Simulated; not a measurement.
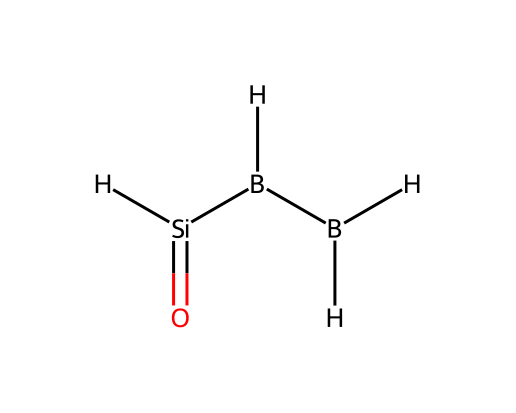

Simulated data, not a measurement (program: the program).

A structural formula.

> Give its SMILES.

BB[SiH]=O

> What is the molecular formula?

B2H4OSi.

> An optimisation with PBE0-D4/def2-TZVP gave a structure of which point group?

C1. Other conformers may differ.

Run time: the PBE0-D4/def2-TZVP relaxation behind this (8 atoms in its input) took 18 s on 2 threads of Intel Xeon Platinum 8488C. The host was shared, so the time is rough. The program was a development build.
